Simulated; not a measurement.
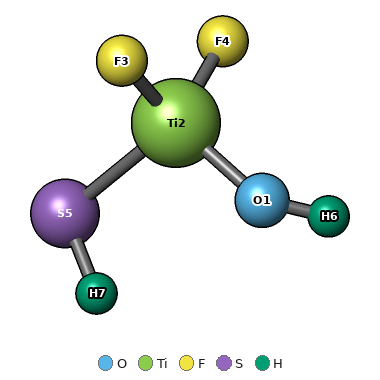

The system is F2H2OSTi, SMILES [OH][Ti]([F])([F])[SH]; the picture shows the reference structure. First axis: angle O1–Ti2–S5. Second axis: dihedral O1–Ti2–S5–H7. Nothing is relaxed (all other coordinates rigid). The grid has 9 × 9 points. Points are written as (first, second). Energies: kJ/mol, counted from the lowest grid point. Energies and slopes of some neighbouring points disagree (a jump in structure or state, or too coarse a mesh). Computed with an electronic-structure code, RKS B3LYP-D4/def2-SVP.

Its coordinates:

```xyz
7

O    -0.7072    0.4567    1.1195
Ti    0.0459   -0.5918   -0.0722
F     1.1879   -1.6572    0.7126
F    -1.1118   -1.5630   -0.9378
S     1.1349    0.7516   -1.5946
H    -1.5623    0.7252    1.4771
H     1.0738    1.8104   -0.7504
```

Range: angle O1–Ti2–S5 from 62.6 to 152.6°; dihedral O1–Ti2–S5–H7 from −180 to 140°.

What will the energy surface look like?

The lowest grid point is at (107.6°, −180°). Some other grid points that lie below all their computed neighbours, which need not make them true minima: (107.6°, 20°) (2.5 kJ/mol higher). The highest grid point, (62.6°, −20°), lies 302 kJ/mol above the lowest.

| dihedral O1–Ti2–S5–H7 ↓, angle O1–Ti2–S5 → | 62.6 | 73.9 | 85.1 | 96.4 | 107.6 | 118.9 | 130.1 | 141.4 | 152.6 |
| --- | --- | --- | --- | --- | --- | --- | --- | --- | --- |
| 140 | 232 | 108 | 44 | 14 | 4 | 12 | 36 | 77 | 139 |
| 100 | 290 | 144 | 64 | 23 | 8 | 12 | 34 | 74 | 134 |
| 60 | 271 | 132 | 56 | 18 | 5 | 11 | 34 | 75 | 136 |
| 20 | 288 | 122 | 46 | 12 | 2 | 11 | 36 | 79 | 142 |
| −20 | 302 | 128 | 49 | 14 | 4 | 11 | 36 | 78 | 141 |
| −60 | 278 | 136 | 59 | 21 | 7 | 12 | 34 | 75 | 135 |
| −100 | 291 | 146 | 65 | 24 | 9 | 13 | 35 | 75 | 135 |
| −140 | 229 | 108 | 44 | 13 | 4 | 12 | 37 | 79 | 141 |
| −180 | 191 | 82 | 29 | 5 | 0 | 10 | 36 | 80 | 143 |

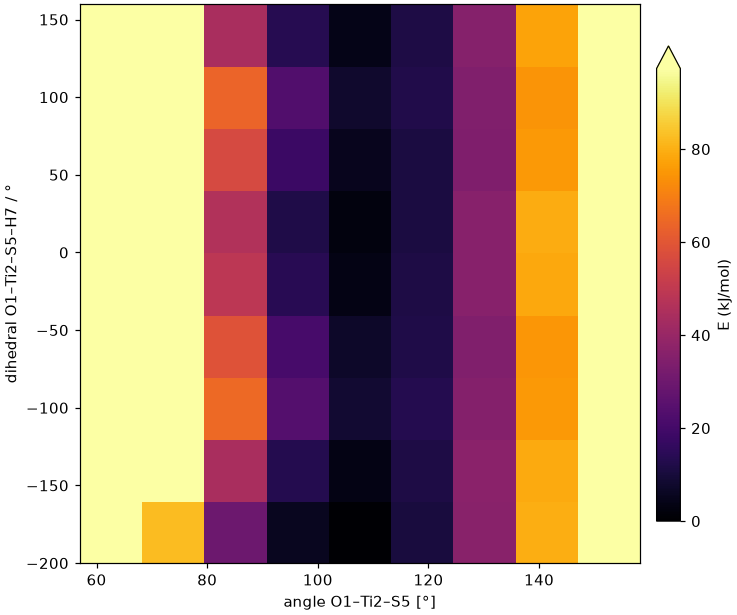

In the figure: one coloured cell a grid point, one colour for all values above the top of the scale.

Time for the 81 points that were run: 9 min on 1 thread of Arm Neoverse V2 (shared host).
